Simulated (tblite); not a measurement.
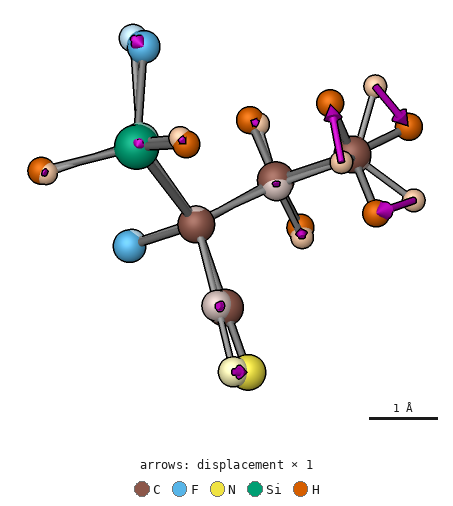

This is a relaxation of C4H7F2NSi. The starting structure is drawn faded, the final one solid; purple arrows show the displacements, at their true length. The two geometries are superimposed by the best rigid fit.

A ball-and-stick model, seen at a tilt.

Theory: GFN2-xTB geometry optimisation, gas phase in tblite. 

**What happened in the run?**

An H atom moves most after the best rigid fit: 1.02 Å. By element the largest moves are H 1.02 Å, F 0.28 Å, N 0.27 Å, C 0.18 Å, Si 0.15 Å. Some distances before and after: C–Si 1.853 → 1.941 Å, F–Si 1.685 → 1.608 Å, C–C 1.476 → 1.533 Å, C–C 1.484 → 1.442 Å. Bond angles that change, for instance: H–Si–H 105.7° → 118.6°, F–Si–H 112.0° → 106.0°, C–Si–F 109.9° → 104.7°. Among other motions, groups turn about C–C by about 60°. Over 111 geometry steps the energy falls by 12.3 kcal/mol.

Time and hardware: the GFN2-xTB geometry optimisation behind this (15 atoms in its input) took 0.76 s (wall time) on one thread of Arm Neoverse V1, with a peak memory of 0.18 GiB. The host was shared with other jobs.
